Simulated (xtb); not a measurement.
# GFN-FF run of C3H7BN− (SMILES [BH3-]C(C)C#N)

Aim: the energy change on altering one bond length of C3H7BN− at GFN-FF, from 2 runs. 

The results are computed with xtb 6.7.1.

2 further runs of the same task are left out: 2 set aside as unsound or not needed.

### Step 1. Starting point

The species is C3H7BN− (12 atoms), meant as a singlet with charge -1. As SMILES, `[BH3-]C(C)C#N`. Geometry: relaxed at GFN2-xTB.

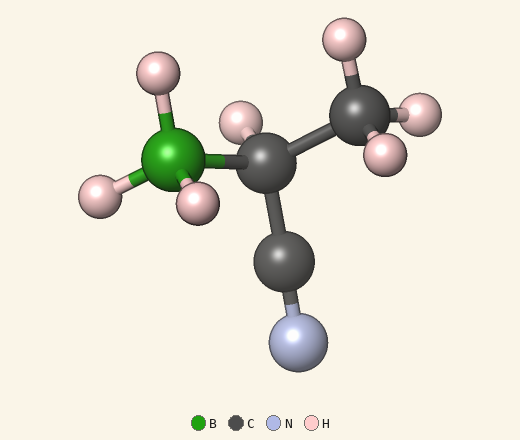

The structure, seen from a chosen angle (boron green, carbon dark grey, nitrogen light blue, hydrogen pink).

### Step 2. Energy and gradient at GFN-FF

Contents of .CHRG:

```
-1
```

Contents of .UHF:

```
0
```

Contents of geom.xyz:

```xyz
12

B     -1.29219000    -0.53150000    -0.37879000
C     -0.02735000     0.26490000     0.42270000
C      1.32172000    -0.40105000     0.15071000
C      0.00151000     1.62304000     0.03357000
N      0.01613000     2.72891000    -0.29870000
H     -2.34233000     0.01634000    -0.11247000
H     -1.30478000    -1.67767000     0.03309000
H     -1.09592000    -0.51661000    -1.57558000
H     -0.24425000     0.22594000     1.49804000
H      1.27748000    -1.44669000     0.45428000
H      1.54311000    -0.36900000    -0.91553000
H      2.14688000     0.08338000     0.68867000
```

Command:

```
$ xtb geom.xyz --grad --gff --parallel 1 | tee run.log
```

Output (excerpt; [...] marks lines left out):

```text
* xtb version 6.7.1
[...]
         ::                     SUMMARY                     ::
         :::::::::::::::::::::::::::::::::::::::::::::::::::::
         :: total energy              -2.930889472539 Eh    ::
         :: gradient norm              0.035757349055 Eh/a0 ::
         ::.................................................::
         :: bond energy               -1.861772531210 Eh    ::
         :: angle energy               0.001773269887 Eh    ::
         :: torsion energy             0.000006146487 Eh    ::
         :: repulsion energy           0.097144789968 Eh    ::
         :: electrostat energy        -1.163195281964 Eh    ::
         :: dispersion energy         -0.006038027044 Eh    ::
         :: HB energy                  0.000000000000 Eh    ::
         :: XB energy                  0.000000000000 Eh    ::
         :: bonded atm energy          0.001192161337 Eh    ::
         :: external energy            0.000000000000 Eh    ::
         :: add. restraining           0.000000000000 Eh    ::
         :: total charge              -1.000000000000 e     ::
[...]
molecular dipole:
                 x           y           z       tot (Debye)
 q only:        0.067      -2.267       0.339       5.828
           -------------------------------------------------
          | TOTAL ENERGY               -2.930889472539 Eh   |
          | GRADIENT NORM               0.035757349055 Eh/α |
           -------------------------------------------------
########################################################################
[WARNING] Runtime exception occurred
-1- gfnff_setup: Could not read topology file.
########################################################################
[...]
```

Standard error:

```text
normal termination of xtb
```

It took 0.035 s on 1 thread of Intel Xeon Platinum 8488C (Sapphire Rapids), shared host.

### Step 3. The distorted shape

Contents of xcontrol:

```
$chrg -1
$spin 0
$end
```

Contents of input.xyz:

```xyz
12

B     -1.300848    -0.938936    -0.262053
C     -0.036008    -0.142536     0.539437
C      1.313062    -0.808486     0.267447
C      0.001510     1.623040     0.033570
N      0.016130     2.728910    -0.298700
H     -2.350988    -0.391096     0.004267
H     -1.313438    -2.085106     0.149827
H     -1.104578    -0.924046    -1.458843
H     -0.252908    -0.181496     1.614777
H      1.268822    -1.854126     0.571017
H      1.534452    -0.776436    -0.798793
H      2.138222    -0.324056     0.805407
```

Command:

```
$ xtb input.xyz -I xcontrol --grad --gff > run.log
```

Output (excerpt; [...] marks lines left out):

```text
* xtb version 6.7.1
[...]
         ::                     SUMMARY                     ::
         :::::::::::::::::::::::::::::::::::::::::::::::::::::
         :: total energy              -2.864639810626 Eh    ::
         :: gradient norm              0.193900742169 Eh/a0 ::
         ::.................................................::
         :: bond energy               -1.774602106472 Eh    ::
         :: angle energy               0.001748922307 Eh    ::
         :: torsion energy             0.000005038960 Eh    ::
         :: repulsion energy           0.079344462974 Eh    ::
         :: electrostat energy        -1.166014761591 Eh    ::
         :: dispersion energy         -0.005811994950 Eh    ::
         :: HB energy                  0.000000000000 Eh    ::
         :: XB energy                  0.000000000000 Eh    ::
         :: bonded atm energy          0.000690628146 Eh    ::
         :: external energy            0.000000000000 Eh    ::
         :: add. restraining           0.000000000000 Eh    ::
         :: total charge              -1.000000000000 e     ::
[...]
molecular dipole:
                 x           y           z       tot (Debye)
 q only:        0.073      -1.906       0.221       4.880
           -------------------------------------------------
          | TOTAL ENERGY               -2.864639810626 Eh   |
          | GRADIENT NORM               0.193900742169 Eh/α |
           -------------------------------------------------
########################################################################
[WARNING] Runtime exception occurred
-1- gfnff_setup: Could not read topology file.
########################################################################
[...]
```

Standard error:

```text
normal termination of xtb
```

Wall time 0.035 s (1 thread of Intel Xeon Platinum 8488C (Sapphire Rapids), shared host).

### Step 4. What came out

Level: GFN-FF.

| quantity | value |
| --- | --- |
| first shape: steric energy (arbitrary zero) | -2.93089 Eh |
| first shape: dispersion energy | -15.85 kJ/mol |
| first shape: largest force on an atom | 0.887 eV/Å |
| distorted shape: steric energy (arbitrary zero) | -2.86464 Eh |
| distorted shape: dispersion energy | -15.26 kJ/mol |
| distorted shape: largest force on an atom | 7.074 eV/Å |
| energy change with the C2–C4 bond stretched from 1.413 to 1.837 Å | 1.803 eV |

What this shows: With the C2–C4 bond stretched from 1.413 to 1.837 Å the energy rises by 1.80 eV (174 kJ/mol). The first shape isn't relaxed at this level, so the change isn't measured from a minimum. The largest force (first shape) is 0.89 eV/Å: the shape isn't a stationary point for this species at this level.
